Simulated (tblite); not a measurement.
## C8H6FO: frequency calculation

- system: C8H6FO, multiplicity 2
- method: GFN2-xTB harmonic vibrations, gas phase (tblite 0.8.0)

It belongs to a series of runs on one base structure; here: H removed from sp2 C.

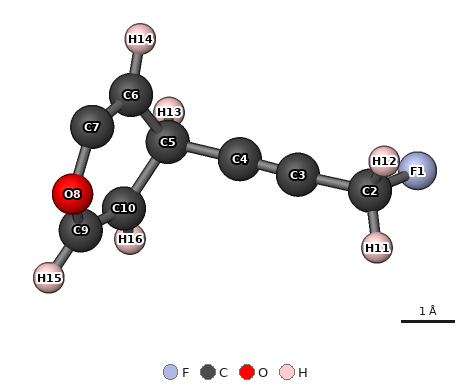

Figure 1. The input geometry (ball-and-stick view, seen at a tilt; atoms are numbered from 1 in the order of the input). Bond lengths as drawn: C–C 1.20 to 1.54 Å, C–F 1.38 Å, C–H 1.07 to 1.10 Å and C–O 1.32 to 1.37 Å.

Input file:
```
{"job": {"kind": "ir", "xc": "GFN2-xTB", "basis": "xTB"}, "charge": 0, "multiplicity": 2}
F      4.018156    -0.125917    -0.754090
C      3.156127     0.612355     0.029145
C      1.778345     0.228196    -0.195989
C      0.664126    -0.141042    -0.449965
C     -0.719387    -0.498173    -0.690126
C     -1.571712     0.719686    -1.094966
C     -2.231820     1.329065    -0.144649
O     -2.407804     0.958248     1.112540
C     -2.113535    -0.360403     1.359614
C     -1.341552    -1.082020     0.556271
H      3.445832     0.436115     1.072593
H      3.309613     1.666017    -0.235979
H     -0.749790    -1.220365    -1.516167
H     -1.559308     1.035945    -2.120444
H     -2.572285    -0.722861     2.266165
H     -1.112605    -2.107806     0.794636
```

The first line tells a small driver script what to run in tblite; the rest is the geometry in Å.

Run as:
```bash
OMP_NUM_THREADS=1 python <driver script> task.json out
```

Output:
```
mode    cm-1     km/mol
  1      17.4      8.52
  2      49.2      1.96
  3      90.3      4.11
  4     119.7      1.98
  5     192.4      2.86
  6     244.6      2.56
  7     346.5      2.35
  8     382.2      0.20
  9     449.7      7.86
 10     464.7      4.53
 11     499.7      8.44
 12     593.1      8.90
 13     604.2      4.70
 14     724.3     19.36
 15     768.1      6.26
 16     794.0     13.05
 17     846.3      1.53
 18     883.4      8.46
 19     922.0      1.70
 20     947.6      1.07
 21     967.5     34.84
 22     998.5     89.38
 23    1000.3     73.79
 24    1071.9     47.01
 25    1153.9      5.81
 26    1175.0      4.84
 27    1180.4      0.66
 28    1189.2      4.51
 29    1211.2     27.81
 30    1232.8      2.74
 31    1287.8     36.04
 32    1301.8     17.83
 33    1406.3      1.49
 34    1657.2     33.56
 35    1673.2    135.98
 36    2371.0      0.32
 37    2882.5     20.11
 38    2909.0     18.58
 39    2919.8     22.34
 40    3089.6      5.78
 41    3104.9     18.99
 42    3143.0     11.21
```

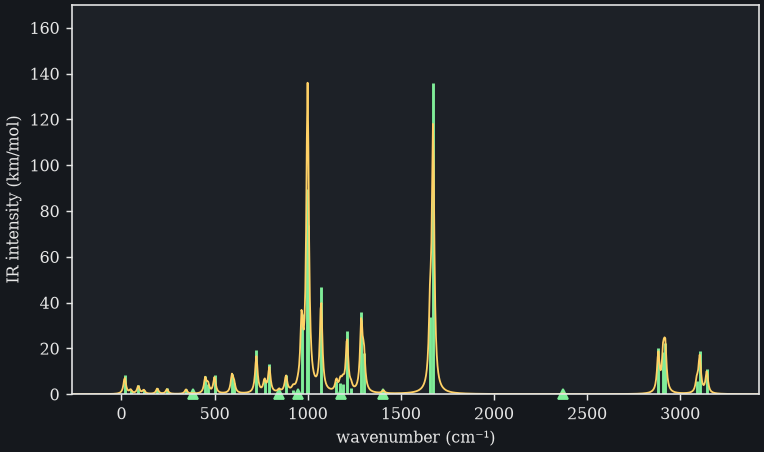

Figure 2. Harmonic infrared spectrum, unscaled: sticks (degenerate modes added up, dark ones marked on the axis) with a Lorentzian envelope of 16 cm⁻¹ full width, scaled to the tallest stick. 42 modes from 17 to 3143 cm⁻¹, none imaginary. The strongest line is at 1673 cm⁻¹ (136 km/mol).

Summary:

```tsv
quantity	value
outcome	converged
total energy	−783.3794 eV
zero-point energy	69.8570 kcal/mol
hardware	1 CPU thread, shared host
peak memory	0.18 GiB
```

Time and hardware: the GFN2-xTB harmonic vibrations run behind this (16 atoms in its input) needed 0.44 s of wall time on one thread of Arm Neoverse V2. The machine was shared with other jobs, which can slow a run.
